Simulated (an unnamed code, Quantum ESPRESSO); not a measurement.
# Work function of Mo(100), 5 layers, one monolayer of H on top sites, part 2 of 6

How much energy does it take to lift an electron out of Mo(100), 5 layers, one monolayer of H on top sites, and how far do the settings matter?

Quantum ESPRESSO 7.5; plane-wave DFT, PBE, GBRV ultrasoft pseudopotentials; geometry and cross-check by the unnamed code with PAW datasets.

So far. Step 2 (Relaxation with the unnamed code): The relaxation lowers the energy by 18 meV an atom. Held were the atoms numbered 1, 2 and 3; the forces quoted are those on the free ones.

### Step 3. SCF with pw.x

The two faces differ, so the slab has a dipole. tefield with eamp = 0 and dipfield cancel the false field of the periodic images; the ramp (emaxpos, eopreg) must lie in the vacuum. pw.x drops all symmetry for this, which costs k-points.

Level of this step: plane-wave DFT, PBE, GBRV ultrasoft pseudopotentials (Quantum ESPRESSO 7.5).

The input, scf.in:

```
&control
  prefix = 'scf'
  outdir = './out'
  pseudo_dir = './pseudo'
  calculation = 'scf'
  tprnfor = .true.
  tefield = .true.
  dipfield = .true.
/
&system
  ibrav = 0
  nat = 6
  ntyp = 2
  ecutwfc = 40
  ecutrho = 200
  occupations = 'smearing'
  smearing = 'mv'
  degauss = 0.02
  edir = 3
  emaxpos = 0.97
  eopreg = 0.04
  eamp = 0.0
/
&electrons
  conv_thr = 1e-07
  mixing_beta = 0.4
  electron_maxstep = 120
  mixing_mode = 'local-TF'
/
ATOMIC_SPECIES
  Mo  95.9500  mo_pbe_v1.uspp.F.UPF
  H   1.0080  h_pbe_v1.4.uspp.F.UPF
CELL_PARAMETERS angstrom
  3.15000000000000 0.00000000000000 0.00000000000000
  0.00000000000000 3.15000000000000 0.00000000000000
  0.00000000000000 0.00000000000000 25.30000000000000
ATOMIC_POSITIONS crystal
  Mo  0.000000000000 0.000000000000 0.328063241100
  Mo  0.500000000000 0.500000000000 0.390316205500
  Mo  0.000000000000 0.000000000000 0.452569170000
  Mo  0.500000000000 0.500000000000 0.518149160328
  Mo  -0.000000000000 0.000000000000 0.576518065171
  H   -0.000000000000 0.000000000000 0.645073664606
K_POINTS automatic
  8 8 1 0 0 0
```

The run is started by

```
$ OMP_NUM_THREADS=1 mpirun -n 4 pw.x -nk 4 -in scf.in > scf.out
```

Output:

```text
Program PWSCF v.7.5 starts
[citation notice left out]

     Parallel version (MPI & OpenMP), running on       4 processor cores
     Number of MPI processes:                 4
     Threads/MPI process:                     1

     MPI processes distributed on     1 nodes
[...]
Current dimensions of program PWSCF are:
     Max number of different atomic species (ntypx) = 10
     Max number of k-points (npk) =  40000
     Max angular momentum in pseudopotentials (lmaxx) =  4
     Presently no symmetry can be used with electric field

     K-points division:     npool     =       4
     Subspace diagonalization in iterative solution of the eigenvalue problem:
     a serial algorithm will be used

     G-vector sticks info
     --------------------
     sticks:   dense  smooth     PW     G-vecs:    dense   smooth      PW
     Sum         561     437    137                80871    57637   10099

     Using Slab Decomposition

     bravais-lattice index     =            0
     lattice parameter (alat)  =       5.9526  a.u.
     unit-cell volume          =    1694.0968 (a.u.)^3
     number of atoms/cell      =            6
     number of atomic types    =            2
     number of electrons       =        71.00
     number of Kohn-Sham states=           43
     kinetic-energy cutoff     =      40.0000  Ry
     charge density cutoff     =     200.0000  Ry
     scf convergence threshold =      1.0E-07
     mixing beta               =       0.4000
     number of iterations used =            8  local-TF  mixing
     Exchange-correlation=  SLA  PW   PBX  PBC
                           (   1   4   3   4   0   0   0)

     celldm(1)=   5.952637  celldm(2)=   0.000000  celldm(3)=   0.000000
     celldm(4)=   0.000000  celldm(5)=   0.000000  celldm(6)=   0.000000

     crystal axes: (cart. coord. in units of alat)
               a(1) = (   1.000000   0.000000   0.000000 )
               a(2) = (   0.000000   1.000000   0.000000 )
               a(3) = (   0.000000   0.000000   8.031746 )

     reciprocal axes: (cart. coord. in units 2 pi/alat)
               b(1) = (  1.000000  0.000000  0.000000 )
               b(2) = (  0.000000  1.000000  0.000000 )
               b(3) = (  0.000000  0.000000  0.124506 )

     PseudoPot. # 1 for Mo read from file:
     ./pseudo/mo_pbe_v1.uspp.F.UPF
     Pseudo is Ultrasoft + core correction, Zval = 14.0
     Generated by new atomic code, or converted to UPF format
     Using radial grid of  889 points,  6 beta functions with:
                l(1) =   0
                l(2) =   0
                l(3) =   1
                l(4) =   1
                l(5) =   2
                l(6) =   2
     Q(r) pseudized with  6 coefficients,  rinner =    1.000   1.000   1.000
                                                       1.000   1.000

     PseudoPot. # 2 for H  read from file:
     ./pseudo/h_pbe_v1.4.uspp.F.UPF
     Pseudo is Ultrasoft, Zval =  1.0
     Generated by new atomic code, or converted to UPF format
     Using radial grid of  615 points,  2 beta functions with:
                l(1) =   0
                l(2) =   0
     Q(r) pseudized with  8 coefficients,  rinner =    0.700

     atomic species   valence    mass     pseudopotential
     Mo               14.00    95.95000     Mo( 1.00)
     H                 1.00     1.00800     H ( 1.00)

     No symmetry found

   Cartesian axes

     site n.     atom                  positions (alat units)
         1        Mo     tau(   1) = (   0.0000000   0.0000000   2.6349206  )
         2        Mo     tau(   2) = (   0.5000000   0.5000000   3.1349206  )
         3        Mo     tau(   3) = (   0.0000000   0.0000000   3.6349206  )
         4        Mo     tau(   4) = (   0.5000000   0.5000000   4.1616425  )
         5        Mo     tau(   5) = (   0.0000000   0.0000000   4.6304467  )
         6        H      tau(   6) = (   0.0000000   0.0000000   5.1810678  )

     number of k points=    34  Marzari-Vanderbilt smearing, width (Ry)=  0.0200
                       cart. coord. in units 2pi/alat
        k(    1) = (   0.0000000   0.0000000   0.0000000), wk =   0.0312500
        k(    2) = (   0.0000000   0.1250000   0.0000000), wk =   0.0625000
        k(    3) = (   0.0000000   0.2500000   0.0000000), wk =   0.0625000
        k(    4) = (   0.0000000   0.3750000   0.0000000), wk =   0.0625000
        k(    5) = (   0.0000000  -0.5000000   0.0000000), wk =   0.0312500
        k(    6) = (   0.1250000   0.0000000   0.0000000), wk =   0.0625000
        k(    7) = (   0.1250000   0.1250000   0.0000000), wk =   0.0625000
        k(    8) = (   0.1250000   0.2500000   0.0000000), wk =   0.0625000
        k(    9) = (   0.1250000   0.3750000   0.0000000), wk =   0.0625000
        k(   10) = (   0.1250000  -0.5000000   0.0000000), wk =   0.0625000
[...]
k(   34) = (  -0.5000000  -0.5000000   0.0000000), wk =   0.0312500

     Dense  grid:    80871 G-vectors     FFT dimensions: (  27,  27, 216)

     Smooth grid:    57637 G-vectors     FFT dimensions: (  24,  24, 200)

     Initial potential from superposition of free atoms

     starting charge      70.9947, renormalised to      71.0000

     negative rho (up, down):  5.603E-03 0.000E+00

     Adding external electric field

     Computed dipole along edir(3) :
        Dipole               -0.0006 Ry au,         -0.0015 Debye
        Dipole field         -0.0000 Ry au,

        Potential amp.        0.0004 Ry
        Total length         45.8977 bohr

     Starting wfcs are   66 randomized atomic wfcs

     Self-consistent Calculation

     iteration #  1     ecut=    40.00 Ry     beta= 0.40
     Davidson diagonalization with overlap
     ethr =  1.00E-02,  avg # of iterations =  2.0

     negative rho (up, down):  3.275E-03 0.000E+00

     Adding external electric field

     Computed dipole along edir(3) :
        Dipole               -0.0157 Ry au,         -0.0399 Debye
        Dipole field         -0.0001 Ry au,

        Potential amp.        0.0107 Ry
        Total length         45.8977 bohr

     total energy              =    -697.56372884 Ry
     estimated scf accuracy    <       5.39377495 Ry

     iteration #  2     ecut=    40.00 Ry     beta= 0.40
[...]
iteration # 19     ecut=    40.00 Ry     beta= 0.40
[...]
negative rho (up, down):  6.228E-03 0.000E+00

[...]
Dipole               -0.2614 Ry au,         -0.6644 Debye
[...]
total energy              =    -697.53364478 Ry
     estimated scf accuracy    <       0.00005319 Ry

     iteration # 20     ecut=    40.00 Ry     beta= 0.40
[...]
negative rho (up, down):  6.102E-03 0.000E+00

[...]
Dipole               -0.2602 Ry au,         -0.6614 Debye
[...]
total energy              =    -697.53364524 Ry
     estimated scf accuracy    <       0.00000705 Ry

     iteration # 21     ecut=    40.00 Ry     beta= 0.40
[...]
negative rho (up, down):  5.974E-03 0.000E+00

[...]
Dipole               -0.2639 Ry au,         -0.6707 Debye
[...]
total energy              =    -697.53364490 Ry
     estimated scf accuracy    <       0.00000684 Ry

     iteration # 22     ecut=    40.00 Ry     beta= 0.40
[...]
negative rho (up, down):  6.002E-03 0.000E+00

[...]
Dipole               -0.2630 Ry au,         -0.6686 Debye
[...]
total energy              =    -697.53364458 Ry
     estimated scf accuracy    <       0.00000373 Ry

     iteration # 23     ecut=    40.00 Ry     beta= 0.40
[...]
negative rho (up, down):  6.005E-03 0.000E+00

[...]
Dipole               -0.2645 Ry au,         -0.6722 Debye
[...]
total energy              =    -697.53364465 Ry
     estimated scf accuracy    <       0.00000627 Ry

     iteration # 24     ecut=    40.00 Ry     beta= 0.40
[...]
negative rho (up, down):  5.995E-03 0.000E+00

[...]
Dipole               -0.2648 Ry au,         -0.6730 Debye
[...]
total energy              =    -697.53364478 Ry
     estimated scf accuracy    <       0.00000017 Ry

     iteration # 25     ecut=    40.00 Ry     beta= 0.40
[...]
negative rho (up, down):  5.987E-03 0.000E+00

[...]
Dipole               -0.2647 Ry au,         -0.6727 Debye
[...]
total energy              =    -697.53364480 Ry
     estimated scf accuracy    <       0.00000014 Ry

     iteration # 26     ecut=    40.00 Ry     beta= 0.40
[...]
negative rho (up, down):  5.986E-03 0.000E+00

[...]
Dipole               -0.2633 Ry au,         -0.6693 Debye
[...]
End of self-consistent calculation

          k = 0.0000 0.0000 0.0000 (  7181 PWs)   bands (ev):

   -58.1004 -57.8948 -57.7645 -57.6916 -57.4918 -32.3294 -32.2482 -32.2482
   -32.1451 -31.9571 -31.9571 -31.9386 -31.7779 -31.7779 -31.6418 -31.4727
   -31.4727 -31.3718 -31.2803 -31.2803  -3.3854  -1.9270  -1.7813  -1.6323
    -0.8105  -0.5246  -0.2787   0.5218   0.8297   1.8951   1.8951   2.2361
     2.3601   2.3601   2.8643   2.9915   3.0084   3.1260   3.1260   4.2439
     4.3531   4.5720   4.5720

          k = 0.0000 0.1250 0.0000 (  7196 PWs)   bands (ev):

   -58.0867 -57.8886 -57.7543 -57.6984 -57.5007 -32.3622 -32.3453 -32.2182
   -32.1086 -32.0380 -31.9344 -31.8961 -31.8422 -31.7731 -31.5793 -31.5141
   -31.4916 -31.3463 -31.3057 -31.2951  -3.0780  -1.7335  -1.5822  -1.3941
    -0.7074  -0.4315  -0.1460   0.5485   0.9135   1.6009   1.6712   1.7673
     2.4144   2.4546   2.5468   2.8369   3.1671   3.6607   3.7303   3.8053
     4.0577   4.5754   5.0164

          k = 0.0000 0.2500 0.0000 (  7180 PWs)   bands (ev):

   -58.0511 -57.8742 -57.7265 -57.7154 -57.5271 -32.4952 -32.4470 -32.1591
   -32.1354 -32.1112 -31.9206 -31.8756 -31.8641 -31.7571 -31.5899 -31.5452
   -31.5019 -31.3776 -31.3222 -31.3085  -2.2955  -1.4869  -1.2205  -0.7227
    -0.5802  -0.5666   0.3576   0.9462   0.9704   1.0651   1.8066   1.9647
     1.9760   2.2091   2.2432   3.0235   3.5691   3.7555   3.8354   3.9388
     4.0316   4.2425   4.8130

          k = 0.0000 0.3750 0.0000 (  7202 PWs)   bands (ev):

   -58.0096 -57.8606 -57.7443 -57.6769 -57.5687 -32.5983 -32.5549 -32.2456
   -32.1659 -32.0239 -31.9866 -31.8569 -31.8276 -31.7071 -31.6173 -31.5939
   -31.4840 -31.4830 -31.3208 -31.2997  -1.6329  -1.5897  -1.0419  -0.3802
    -0.2696   0.0131   0.4758   0.5923   0.7438   1.5580   1.7184   1.8796
     2.0918   2.6872   2.8816   3.1815   3.2388   3.6798   3.7803   4.0163
     4.4140   4.6678   4.8834

          k = 0.0000-0.5000 0.0000 (  7168 PWs)   bands (ev):

   -57.9895 -57.8550 -57.7578 -57.6304 -57.6131 -32.6315 -32.6053 -32.2634
   -32.2113 -32.0250 -31.9508 -31.8455 -31.8343 -31.6559 -31.6023 -31.6023
   -31.5724 -31.4964 -31.3178 -31.2967  -1.6878  -1.5887  -0.8170  -0.2728
    -0.0832   0.3186   0.4074   0.5875   0.9845   1.3439   1.4372   1.7029
     2.1996   2.9696   3.1041   3.1224   3.3554   3.8064   4.1760   4.3012
     4.8035   4.9545   5.4863

          k = 0.1250 0.0000 0.0000 (  7196 PWs)   bands (ev):

   -58.0867 -57.8886 -57.7543 -57.6984 -57.5007 -32.3622 -32.3453 -32.2182
   -32.1086 -32.0380 -31.9344 -31.8961 -31.8422 -31.7731 -31.5793 -31.5141
   -31.4916 -31.3463 -31.3057 -31.2951  -3.0780  -1.7335  -1.5822  -1.3941
    -0.7074  -0.4315  -0.1460   0.5485   0.9135   1.6009   1.6712   1.7673
     2.4144   2.4546   2.5468   2.8369   3.1671   3.6607   3.7303   3.8053
     4.0577   4.5754   5.0164

[...]
the Fermi energy is     3.0829 ev

!    total energy              =    -697.53364475 Ry
     estimated scf accuracy    <       0.00000006 Ry
     smearing contrib. (-TS)   =      -0.00243939 Ry
     internal energy E=F+TS    =    -697.53120536 Ry

     The total energy is F=E-TS. E is the sum of the following terms:
     one-electron contribution =   -6729.98429925 Ry
     hartree contribution      =    3363.00309859 Ry
     xc contribution           =     -97.08114932 Ry
     ewald contribution        =    2766.53063023 Ry
     electric field correction =       0.00051439 Ry

     convergence has been achieved in  26 iterations

     negative rho (up, down):  5.986E-03 0.000E+00

     Forces acting on atoms (cartesian axes, Ry/au):

     atom    1 type  1   force =     0.00000008    0.00000002    0.05262605
     atom    2 type  1   force =    -0.00000013   -0.00000012   -0.03863093
     atom    3 type  1   force =     0.00000011   -0.00000001   -0.01386192
     atom    4 type  1   force =    -0.00000003   -0.00000002   -0.00041279
     atom    5 type  1   force =    -0.00000003    0.00000012    0.00001487
     atom    6 type  2   force =    -0.00000000    0.00000000    0.00026474

     Total force =     0.066740     Total SCF correction =     0.002284

[...]
=------------------------------------------------------------------------------=
   JOB DONE.
=------------------------------------------------------------------------------=
[key lines of the parts left out:]
Dipole field         -0.0020 Ry au,
```

Numbers from this step:

```
free energy             : -9490.4287 eV
Fermi energy            : 3.083 eV
dipole along the normal : -0.1393 e·Å
```

The run needed 26 iterations to bring the estimated error under 1e-07 Ry; the largest force on any atom, held or free, is 1.35 eV/Å.

### Step 4. Electrostatic potential

The vacuum level is read from the electrostatic potential (plot_num = 11), averaged over planes.

The input, pot.in:

```
&inputpp
  prefix = 'scf'
  outdir = './out'
  filplot = 'pot.dat'
  plot_num = 11
/
```

The run is started by

```
$ OMP_NUM_THREADS=1 mpirun -n 4 pp.x -in pot.in > pot.out
```

Output:

```text
[banner, memory and clock lines left out]
Program POST-PROC v.7.5 starts

          URL

     ./out/scf.save/

     IMPORTANT: XC functional enforced from input :
     Exchange-correlation= PBE
                           (   1   4   3   4   0   0   0)
     Any further DFT definition will be discarded
     Please, verify this is what you really want

     negative rho (up, down):  5.986E-03 0.000E+00

     Adding external electric field

     Computed dipole along edir(3) :
        Dipole               -0.2633 Ry au,         -0.6693 Debye
        Dipole field         -0.0020 Ry au,

        Potential amp.        0.1793 Ry
        Total length         45.8977 bohr

     Calling punch_plot, plot_num =  11

     Adding external electric field

     Computed dipole along edir(3) :
        Dipole               -0.2633 Ry au,         -0.6693 Debye
        Dipole field         -0.0020 Ry au,

        Potential amp.        0.1793 Ry
        Total length         45.8977 bohr

     Writing data to file  pot.dat
     Message from routine chdens:
     namelist plot not found or invalid, exiting
```

This step gave:

```
work function of the upper face                                       : 6.542 eV
slope of the potential above                                          : 6.12e-6 eV/Å
upper vacuum line continued to the top atoms, over the Fermi level    : 6.542 eV
work function of the lower face                                       : 4.001 eV
slope of the potential below                                          : -8.24e-4 eV/Å
lower vacuum line continued to the bottom atoms, over the Fermi level : 3.996 eV
```

The potential energy, planar mean oscillates, so the rows of the table below give means over windows of 1.58 Å about each position, cut where the curve ends. Its maxima inside the range that stand out by 2 % of the span (Å: eV): 9.1: -8.11, 10.7: -8.38, 12.3: -6.81, 13.8: -10.1, 24.5: 6.54. Its minima: 8.3: -23.5, 9.8: -23.9, 11.5: -24.0, 13.1: -23.9, 14.5: -23.7.

Electrostatic potential energy of an electron, with the sawtooth; zero at the Fermi level. Table of potential energy, planar mean by z; means over each step:

| z (Å) | potential energy, planar mean (eV) |
| --- | --- |
| 0.79 | 4.05 |
| 2.37 | 4.00 |
| 3.95 | 4.00 |
| 5.53 | 3.85 |
| 7.11 | -0.794 |
| 8.69 | -15.6 |
| 10.27 | -16.2 |
| 11.85 | -15.3 |
| 13.43 | -16.8 |
| 15.01 | -11.8 |
| 16.59 | 4.73 |
| 18.17 | 6.51 |
| 19.75 | 6.54 |
| 21.33 | 6.54 |
| 22.91 | 6.54 |
| 24.49 | 6.19 |

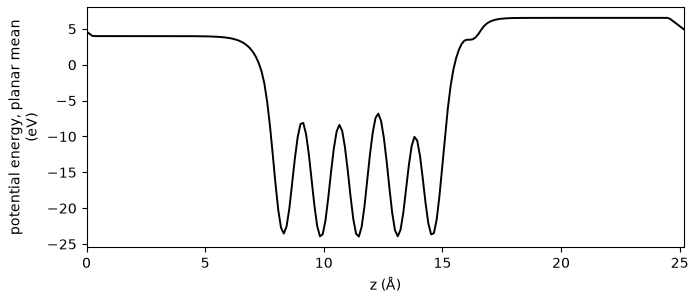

Potential energy, planar mean, plotted against z.

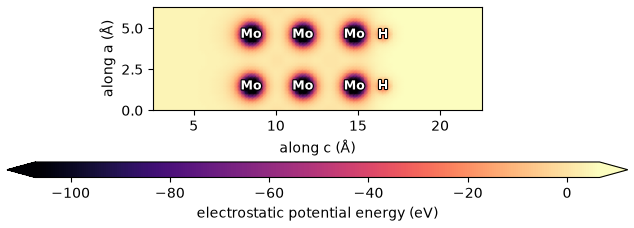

Electrostatic potential energy in the ca plane at fractional y = 0.000, with atoms of Mo and H within 0.2 Å of it. With pseudopotentials it is smooth inside the atoms' cores, unlike the true potential. The map starts off the cell's origin, so that atoms lie inside it. The far vacuum is left out of the map.

The vacuum is flat to 0.8 meV/Å, so its level is well defined. Inside the slab the curve depends on the local part of the pseudopotentials; only the vacuum level has a meaning of its own.

### Step 5. Macroscopic average

average.x takes the planar mean and smooths it over a window of one repeat.

The input, avg.in:

```
1
pot.dat
1.0
643
3
2.9763186463
```

The run is started by

```
$ OMP_NUM_THREADS=1 average.x < avg.in > avg.out
```

Output:

```text
[banner, memory and clock lines left out]
Program AVERAGE v.7.5 starts

          URL

     Reading header from file  pot.dat
     Reading data from file  pot.dat
     Output written to file avg.dat

[...]
```

Numbers from this step:

```
average.x's running mean inside the slab, on the run's own zero                  : -13.04 eV
mean potential by an exact Fourier window inside the slab, on the run's own zero : -13.05 eV
```

The potential energy (planar mean) oscillates, so the rows of the table below give means over windows of 1.61 Å about each position, cut where the curve ends. Its maxima inside the range that stand out by 2 % of the span (Å: eV): 9.0: -8.04, 10.6: -8.48, 12.3: -6.80, 13.9: -10.0, 24.4: 6.55. Its minima: 8.3: -23.5, 9.9: -24.0, 11.4: -24.0, 13.1: -23.9, 14.6: -23.8.

Electrostatic potential energy of an electron, with the sawtooth; zero at the Fermi level; window 1.5750 Å. Potential energy against z; means over each step:

| z (Å) | planar mean (eV) | running mean (eV) |
| --- | --- | --- |
| 0.81 | 4.05 | 4.19 |
| 2.42 | 4.00 | 4.00 |
| 4.02 | 3.99 | 3.99 |
| 5.63 | 3.81 | 3.71 |
| 7.24 | -2.57 | -3.74 |
| 8.85 | -15.8 | -15.5 |
| 10.46 | -16.3 | -16.1 |
| 12.07 | -15.0 | -15.3 |
| 13.68 | -17.5 | -16.7 |
| 15.29 | -7.52 | -7.04 |
| 16.90 | 5.34 | 5.19 |
| 18.51 | 6.53 | 6.51 |
| 20.12 | 6.54 | 6.54 |
| 21.73 | 6.54 | 6.54 |
| 23.34 | 6.54 | 6.53 |
| 24.95 | 5.95 | 5.77 |

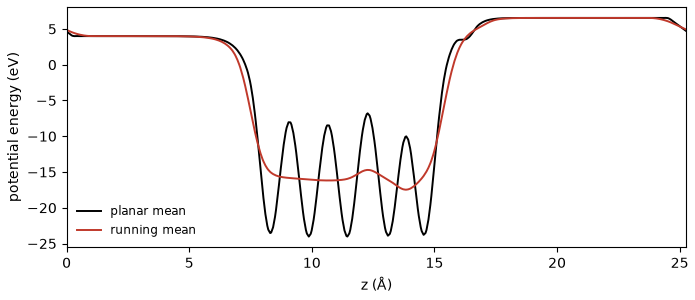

Potential energy against z.

Where the running mean is not flat inside, average.x's window, rounded to the grid, doesn't match the spacings there.

(Part 2 of 6 ends here.)

[Logs are printed without paths, hosts, clocks, repeated set-up lines and the standing remarks that a program may print on its own settings, such as how far it seeks lower states.]

[Hosts, paths, dates, database ids (printed as entryN), source tags and the programs' standing remarks are cut or masked in the printed files.]

[Maps of the electrostatic potential energy from the unnamed code leave out the sawtooth potential of an applied field or a dipole correction, so their vacuum need not be flat; planar profiles and work functions include it.]
